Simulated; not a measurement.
U¹⁹⁺ (Z = 92, 73 electrons) in the configuration [Xe] 4f14 5d5 (high spin). Theory: scalar-relativistic Kohn-Sham, LDA (Slater exchange, VWN5 correlation), spin-polarised, spherical densities, finite nucleus (computed with the in-house radial solver).

```
Z 92
configuration [Xe] 4f14 5d5
relativity scalar-relativistic
functional lda,vwn5
spin polarised
nucleus finite rms 5.8571 fm
c 137.035999084
```

Wanted: the radial probability densities P² of 5s up and 5p up.

5s up: outer maximum at 0.625 bohr, ⟨r⟩ = 0.648 bohr, 4 nodes, eigenvalue −681.0 eV; 5p up: outer maximum at 0.688 bohr, ⟨r⟩ = 0.715 bohr, 3 nodes, eigenvalue −571.9 eV.

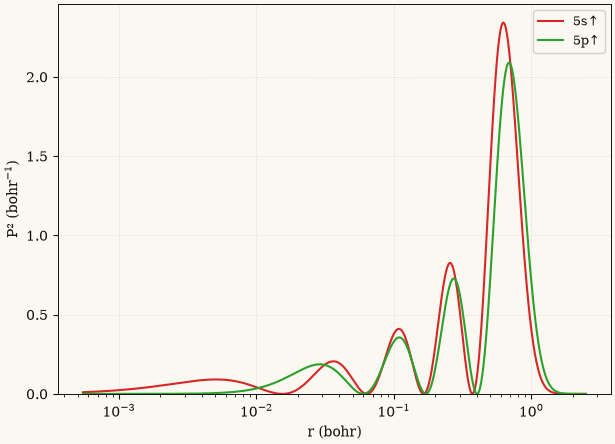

The run behind this needed 0.27 s on one thread (processor not recorded).
